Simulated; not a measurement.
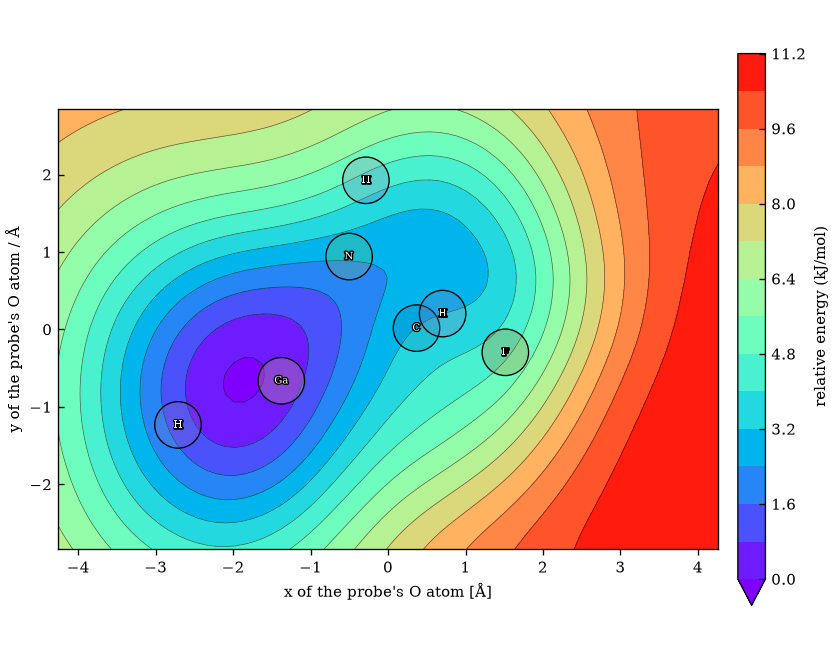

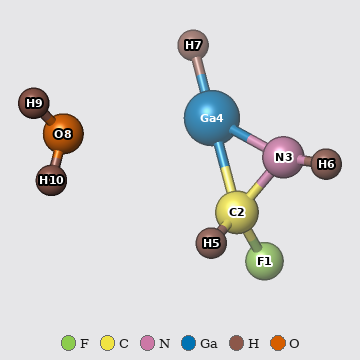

Energy landscape of CH₃FGaN (SMILES F[CH]1[NH][GaH]1) with the probe H2O. The probe is moved over a plane parallel to the molecule's main plane, 3.81 Å above it. Coordinates scanned: (1) x of the probe's O atom; (2) y of the probe's O atom. Nothing is relaxed (molecule and probe rigid, the probe upright with O nearest the plane). The scan uses a 13 × 9 grid. Energies are in kJ/mol, from the lowest grid point. The calculation used an electronic-structure code, RKS PBE0-D4/def2-SVPD.

In the figure: filled contours, labelled circles for the molecule's atoms, projected on the plane. Between grid points the surface is interpolated. The second picture is the structure at the lowest point.

> Describe this landscape.

The lowest grid point is at x of the probe's O atom = −2.13 Å, y of the probe's O atom = −0.71 Å. The highest grid point, x of the probe's O atom = 4.26 Å, y of the probe's O atom = −1.42 Å, lies 11.1 kJ/mol above the lowest. Fitted over the points near the minimum, the curvatures are about 0.024 and 0.039 eV/Å² along the soft and the stiff direction.

The input of one point:

```yaml
crystal:
  periodic: [false, false, false]
  atoms:
    - { symbol: F, position_ang: [1.514097, -0.294959, -0.246018] }
    - { symbol: C, position_ang: [0.366855, 0.01701, 0.481934] }
    - { symbol: "N", position_ang: [-0.502907, 0.940858, -0.147873] }
    - { symbol: Ga, position_ang: [-1.378045, -0.662909, -0.088042] }
    - { symbol: H, position_ang: [0.704495, 0.204822, 1.511918] }
    - { symbol: H, position_ang: [-0.286369, 1.925686, -0.262339] }
    - { symbol: H, position_ang: [-2.712379, -1.232429, -0.585317] }
    - { symbol: O, position_ang: [-2.13, -0.71, 3.81] }
    - { symbol: H, position_ang: [-2.892903, -0.71, 4.394068] }
    - { symbol: H, position_ang: [-1.367097, -0.71, 4.394068] }
basis:
  gaussian: { orbitals: def2-SVPD }
hamiltonian:
  xc: pbe0
  dispersion: d4
output:
  forces: true
```

Time for the 117 points that were run: 25 min on 1 thread of Arm Neoverse V2, on a shared host.
